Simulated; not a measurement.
# Which axis? Three views of PbF₂

PbF₂ (space group P3̄m1, No. 164); a = 3.920 Å and c = 5.578 Å. Cell and atoms were relaxed with PBEsol.

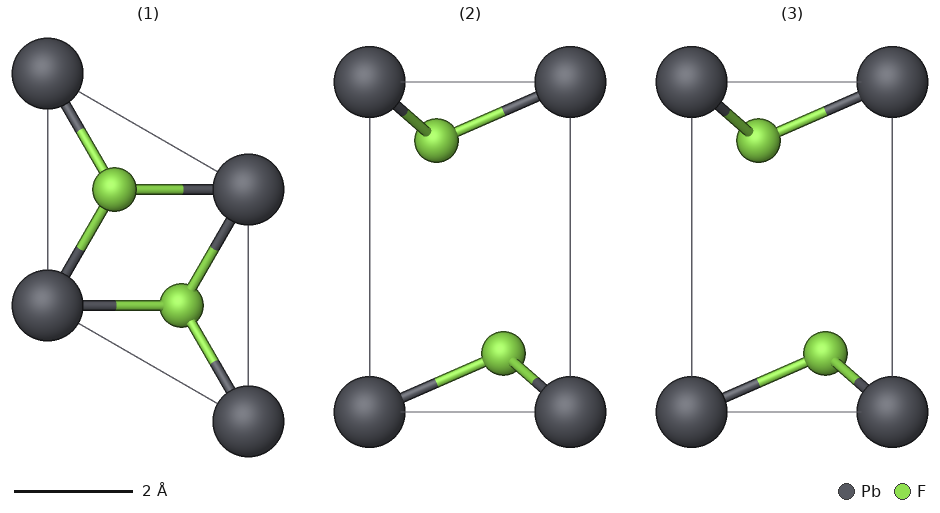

**Which panel looks down c?** Panel (1). Down c the outline of a hexagonal cell is a rhombus with angles of 60° and 120°, 3.92 Å on a side. The other two show rectangles of 3.39 by 5.58 Å, since a and b make an angle of 120° and so one of them is seen foreshortened.

Atoms that lie behind one another merge in such a view: the 10 balls drawn show at 6 places down a, 6 places down b and 6 places down c.

The structure was constructed for the calculation and doesn't come from an experiment.

Run time: 1.3 s on 4 threads of AMD EPYC 9R45 (Zen 5), shared host (cell relaxation, PBEsol, PbF2, 3 atoms, k-mesh 6×6×4, cutoff 420 eV).
